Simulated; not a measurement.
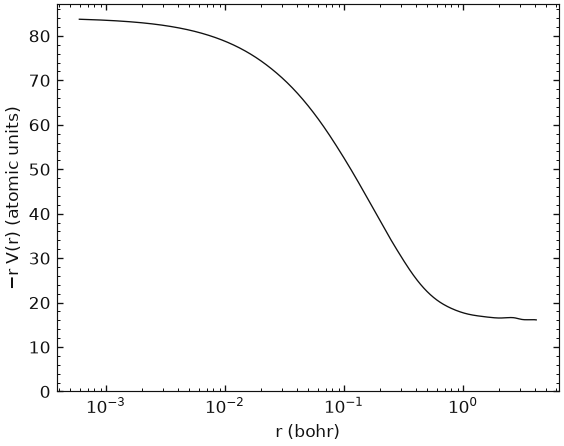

System: the Po¹⁶⁺ ion, configuration [Xe] 4f12 6s2 (high spin). Theory: scalar-relativistic Kohn-Sham, BLYP, spin-polarised, spherical densities, point nucleus (computed with the in-house radial solver).

```
Z 84
configuration [Xe] 4f12 6s2 5d0 6p0 7s0
relativity scalar-relativistic
functional b88,lyp
spin polarised
nucleus point
c 137.035999084
```

Launched within a batch that task.json describes:
```bash
python run_ks.py task.json out
```

The plot shows the screened charge −r V(r) of the Kohn-Sham potential of spin up.

Read the plot.

Close to the nucleus it reaches 83.7, near the nuclear charge 84. It falls through 50, midway between the nuclear and the ionic charge, at r = 0.11 bohr, and stands at 16.11 at the end of the plot (r = 4.1 bohr); the net charge is +16. The exact potential would level off one unit above the net charge.

The run behind this took 0.3 s of wall time on one thread of Arm Neoverse V2. The host was shared with other jobs.
